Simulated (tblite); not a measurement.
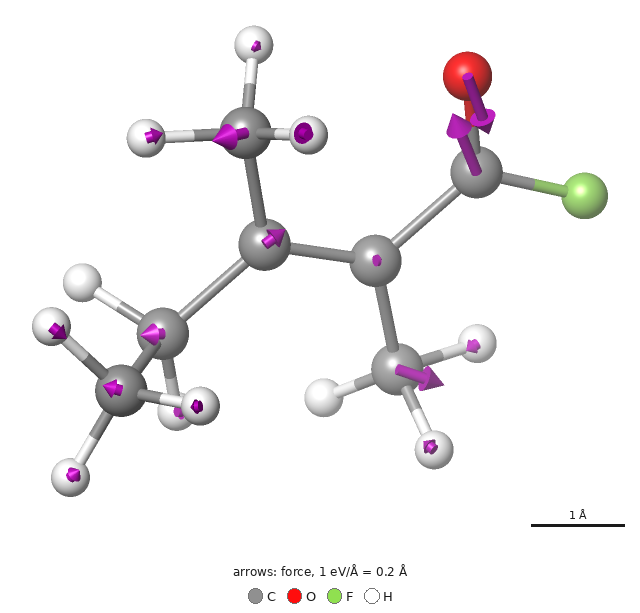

Starting geometry of C₇H₁₁FO with the computed forces as purple arrows. Style: ball-and-stick. Shown at a tilt.

All numbers below come from GFN2-xTB geometry optimisation, gas phase (tblite). 

Question: Is this structure relaxed? If not, where do the atoms go?

Answer: It isn't relaxed: the largest force vector, on a C atom, is 4.46 eV/Å. The final displacements have little in common with the starting forces (cosine between the two patterns 0.13). An H atom moves most after the best rigid fit: 0.89 Å. Largest moves by element: H 0.89 Å, C 0.28 Å, F 0.12 Å, O 0.10 Å. Among the contacts that change: C–O 1.260 → 1.190 Å, C–H 1.133 → 1.089 Å, C–C 1.470 → 1.506 Å, C–F 1.349 → 1.378 Å. Bond angles that change, for instance: C–C–O 122.6° → 130.4°, C–C–H 118.9° → 111.2°, C–C–H 117.9° → 110.5°. Groups turn about C–C by about 35°, C–C by about 25°. Over 116 geometry steps the energy falls by 16.4 kcal/mol.

Run time: the GFN2-xTB geometry optimisation behind this (20 atoms in its input) needed 0.81 s on one thread of Arm Neoverse V1, with a peak memory of 0.18 GiB. The host was shared with other jobs, which can slow a run.
